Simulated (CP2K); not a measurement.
# GFN1-xTB run of CH7GaN2 (SMILES [H]/N=[CH]\[GaH2-][NH3+])

What is the energy difference between two shapes of CH7GaN2 at GFN1-xTB? 

The results are computed with CP2K 2026.2.

5 further runs of the same task are left out: 2 that didn't finish, 3 set aside as unsound or not needed.

### 1 The structure to begin with

CH7GaN2 has 11 atoms, charge 0, and is taken as a singlet. SMILES: `[H]/N=[CH]\[GaH2-][NH3+]`. The shape comes from GFN2-xTB, which is rough for such elements, and wasn't checked as a minimum. This is one conformer, not always the lowest.

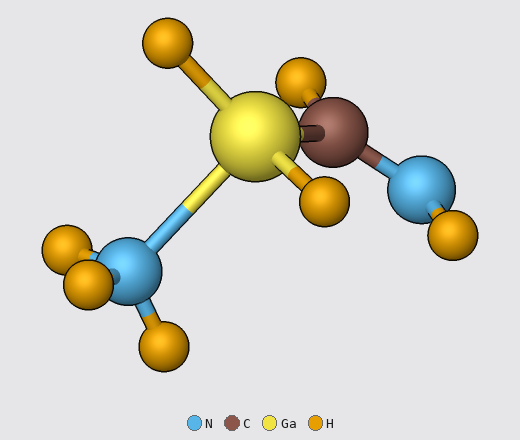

Viewed from a chosen angle; nitrogen blue, carbon brown, gallium yellow, hydrogen amber.

### 2 Energy and gradient at GFN1-xTB

qs.inp

```
&GLOBAL
   PROJECT qs
   RUN_TYPE ENERGY_FORCE
   PRINT_LEVEL MEDIUM
&END GLOBAL

&FORCE_EVAL
   METHOD Quickstep
   &DFT
      &QS
         METHOD XTB
         EPS_DEFAULT 1.0E-10
         &XTB
            GFN_TYPE 1
            CHECK_ATOMIC_CHARGES F
         &END XTB
      &END QS
      &POISSON
         PERIODIC NONE
         POISSON_SOLVER ANALYTIC
      &END POISSON
      &SCF
         SCF_GUESS ATOMIC
         EPS_SCF 1.0E-06
         MAX_SCF 150
         ADDED_MOS 2
         &DIAGONALIZATION
            ALGORITHM STANDARD
         &END DIAGONALIZATION
         &MIXING
            METHOD DIRECT_P_MIXING
            ALPHA 0.4
         &END MIXING
      &END SCF
      &PRINT
         &MOMENTS
            PERIODIC F
            REFERENCE COM
            MAX_MOMENT 1
         &END MOMENTS
         &MO ON
            ENERGIES T
            OCCUPATION_NUMBERS T
            NDIGITS 6
            &EACH
               QS_SCF 0
            &END EACH
            ADD_LAST NUMERIC
         &END MO
         &HIRSHFELD OFF
         &END HIRSHFELD
      &END PRINT
   &END DFT
   &SUBSYS
      &CELL
         ABC 19.4 20.8 19.6
         PERIODIC NONE
      &END CELL
      &COORD
         N      0.001710     2.500560    -0.046730
         C     -0.362070     1.526530     0.678880
         Ga     0.620310    -0.252820     0.737680
         N     -0.437750    -1.414910    -0.790900
         H      0.872620     2.320540    -0.565240
         H     -1.282880     1.729820     1.243090
         H      1.995920    -0.253080    -0.015780
         H      0.393850    -1.289100     1.890340
         H     -0.432160    -0.952910    -1.699550
         H      0.037570    -2.311180    -0.893120
         H     -1.407110    -1.603450    -0.538650
      &END COORD
      &TOPOLOGY
         &CENTER_COORDINATES
         &END CENTER_COORDINATES
      &END TOPOLOGY
   &END SUBSYS
   &PRINT
      &FORCES ON
      &END FORCES
   &END PRINT
&END FORCE_EVAL
```

Started as:

```
OMP_NUM_THREADS=1 cp2k.psmp qs.inp > qs.out
```

The log of the run:

```text
CP2K| version string:                                       CP2K version 2026.2
[...]
 GLOBAL| Method name                                                        CP2K
[...]
 GLOBAL| Run type                                                   ENERGY_FORCE
[...]
                             - Atoms:                                         11
[...]
                             - Spherical basis functions:                     35
[...]
 Number of electrons:                                                         24
[...]
     1 P_Mix/Diag. 0.40E+00    0.0     0.70829133       -13.5171365779 -1.35E+01
[...]
    12 DIIS/Diag.  0.31E-06    0.0     0.00000037       -13.5902212797 -5.89E-12
  *** SCF run converged in    12 steps ***
[...]
 TB_DIPOLE| Moment [Debye]         -1.37750825      -3.65038233      -2.37051831
 TB_DIPOLE| Derivative [a.u.]       0.00000000       0.00000000       0.00000000
[...]
 ENERGY| Total FORCE_EVAL ( QS ) energy [hartree]            -13.590221279736229
 FORCES| Atomic forces [hartree/bohr]
 FORCES|   Atom     x               y               z               |f|
 FORCES|      1  4.53261216E-03  1.38993476E-02 -8.35577716E-03   1.68391048E-02
 FORCES|      2 -1.02791245E-03 -1.51114332E-02  5.56592381E-03   1.61366516E-02
 FORCES|      3  1.47083511E-03  2.78417835E-03  7.51716880E-04   3.23729567E-03
 FORCES|      4 -4.78340073E-03 -3.68080992E-03 -5.69709491E-03   8.29976955E-03
 FORCES|      5 -8.62994906E-04 -6.46853214E-04  2.54184954E-04   1.10805653E-03
 FORCES|      6 -2.23872134E-03 -6.37945523E-04  1.73955886E-03   2.90601321E-03
 FORCES|      7  1.06418586E-03 -3.07794979E-04  1.18268162E-03   1.62048299E-03
 FORCES|      8  1.66897623E-04  7.29370926E-04  1.48779363E-03   1.66534280E-03
 FORCES|      9 -1.05420417E-03 -5.33001349E-03  7.32249653E-03   9.11807796E-03
 FORCES|     10 -5.35601660E-03  7.49846303E-03 -3.49396066E-04   9.22149333E-03
 FORCES|     11  8.08871944E-03  8.03490398E-04 -3.90208816E-03   9.01661084E-03
 FORCES| Sum    -8.67361738E-17  4.99817202E-17 -1.25333771E-16
 FORCES| Total atomic force                                       1.60405394E-16
[...]
```

Run time: 0.52 s. Hardware: 1 thread of Arm Neoverse N1, shared host; peak memory 0.15 GiB.

### 3 The distorted shape

mol.inp

```
&FORCE_EVAL
    METHOD QUICKSTEP
    &DFT
        &QS
            METHOD XTB
            EPS_DEFAULT 1.0E-10
            &XTB
                GFN_TYPE 1
                CHECK_ATOMIC_CHARGES F
            &END XTB
        &END QS
        &POISSON
            PERIODIC NONE
            POISSON_SOLVER ANALYTIC
        &END POISSON
        &SCF
            SCF_GUESS ATOMIC
            EPS_SCF 1.0E-06
            MAX_SCF 150
            ADDED_MOS 2
            &DIAGONALIZATION
                ALGORITHM STANDARD
            &END DIAGONALIZATION
            &MIXING
                METHOD DIRECT_P_MIXING
                ALPHA 0.4
            &END MIXING
        &END SCF
        &PRINT
            &MOMENTS
                PERIODIC F
                REFERENCE COM
                MAX_MOMENT 1
            &END MOMENTS
            &MO ON
                ENERGIES T
                OCCUPATION_NUMBERS T
                NDIGITS 6
                &EACH
                    QS_SCF 0
                &END EACH
                ADD_LAST NUMERIC
            &END MO
            &HIRSHFELD OFF
            &END HIRSHFELD
        &END PRINT
    &END DFT
    &SUBSYS
        &CELL
            ABC 19.3 20.9 19.6
            PERIODIC NONE
        &END CELL
        &COORD
            N      0.047331     2.626000    -0.094005
            C     -0.476086     1.525650     0.723165
            Ga     0.565414    -0.131753     0.701066
            N     -0.369233    -1.453678    -0.820088
            H      1.055337     2.195670    -0.665109
            H     -1.230808     1.689344     1.295651
            H      1.951131    -0.193759     0.017177
            H      0.437397    -1.340241     1.987362
            H     -0.416175    -0.873243    -1.632528
            H      0.073064    -2.304875    -0.933540
            H     -1.354725    -1.583402    -0.562261
        &END COORD
        &TOPOLOGY
            &CENTER_COORDINATES
            &END CENTER_COORDINATES
        &END TOPOLOGY
    &END SUBSYS
    &PRINT
        &FORCES ON
        &END FORCES
    &END PRINT
&END FORCE_EVAL
&GLOBAL
    PROJECT_NAME mol
    RUN_TYPE ENERGY_FORCE
    PRINT_LEVEL MEDIUM
&END GLOBAL
```

Started as:

```
OMP_NUM_THREADS=1 cp2k.psmp -i mol.inp -o mol.out
```

The log of the run:

```text
CP2K| version string:                                       CP2K version 2026.2
[...]
 GLOBAL| Method name                                                        CP2K
[...]
 GLOBAL| Run type                                                   ENERGY_FORCE
[...]
                             - Atoms:                                         11
[...]
                             - Spherical basis functions:                     35
[...]
 Number of electrons:                                                         24
[...]
     1 P_Mix/Diag. 0.40E+00    0.0     1.10750073       -13.3701624179 -1.34E+01
[...]
    21 DIIS/Diag.  0.30E-06    0.0     0.00000027       -13.5160983613 -2.91E-11
  *** SCF run converged in    21 steps ***
[...]
 TB_DIPOLE| Moment [Debye]         -1.61601600      -3.07561662      -2.52027970
 TB_DIPOLE| Derivative [a.u.]       0.00000000       0.00000000       0.00000000
[...]
 ENERGY| Total FORCE_EVAL ( QS ) energy [hartree]            -13.516098361291958
 FORCES| Atomic forces [hartree/bohr]
 FORCES|   Atom     x               y               z               |f|
 FORCES|      1  1.26347264E-02 -1.19338714E-01  3.93393877E-02   1.26289162E-01
 FORCES|      2  1.41115319E-01  6.79471425E-02 -1.39815278E-01   2.09949183E-01
 FORCES|      3  8.51106507E-03 -3.76363000E-02  2.26325132E-02   4.47343264E-02
 FORCES|      4 -4.21893682E-02  4.28028064E-02  2.12579081E-02   6.37488955E-02
 FORCES|      5 -6.56369558E-02  2.70955561E-02  3.61039541E-02   7.96609981E-02
 FORCES|      6 -9.59147859E-02  3.32777683E-02  6.47346985E-02   1.20406134E-01
 FORCES|      7  4.21371652E-03  3.95421221E-03 -1.40983316E-03   5.94801065E-03
 FORCES|      8 -1.63358752E-05  2.26937707E-02 -1.92931874E-02   2.97864831E-02
 FORCES|      9  7.23818541E-03 -3.94174790E-03 -1.12700136E-02   1.39621600E-02
 FORCES|     10  1.55862279E-02 -3.16346615E-02 -1.09129610E-02   3.69157829E-02
 FORCES|     11  1.44582053E-02 -5.21983226E-03 -1.36718856E-03   1.54322893E-02
 FORCES| Sum     2.41126563E-16 -3.73832909E-16  3.52148866E-16
 FORCES| Total atomic force                                       5.67363981E-16
[...]
```

Wall time 0.52 s (1 thread of Arm Neoverse N1, shared host); peak memory 0.15 GiB.

### 4 Results

Level: GFN1-xTB.

| quantity | value |
| --- | --- |
| first shape: total energy | -13.59022 Eh |
| first shape: dipole moment (from atomic charges alone) | 4.57 D |
| first shape: HOMO energy | -9.99 eV |
| first shape: LUMO energy | -6.78 eV |
| first shape: HOMO–LUMO gap | 3.22 eV |
| first shape: dispersion energy | -8.19 kJ/mol |
| first shape: largest force on an atom | 0.866 eV/Å |
| distorted shape: total energy | -13.51610 Eh |
| distorted shape: dipole moment (from atomic charges alone) | 4.29 D |
| distorted shape: HOMO energy | -10.82 eV |
| distorted shape: LUMO energy | -8.30 eV |
| distorted shape: HOMO–LUMO gap | 2.52 eV |
| distorted shape: dispersion energy | -8.20 kJ/mol |
| distorted shape: largest force on an atom | 10.796 eV/Å |
| energy change with the atoms displaced | 2.017 eV |

**Reading.** With the atoms displaced the energy rises by 2.02 eV (195 kJ/mol). The first shape isn't relaxed at this level, so the change isn't measured from a minimum. The largest force (first shape) is 0.87 eV/Å: the shape isn't a stationary point for this species at this level. The dipole (first shape) comes from point charges on the atoms alone, without atomic dipoles, so it is partial. The dipole (distorted shape) comes from point charges on the atoms alone, without atomic dipoles, so it is partial.
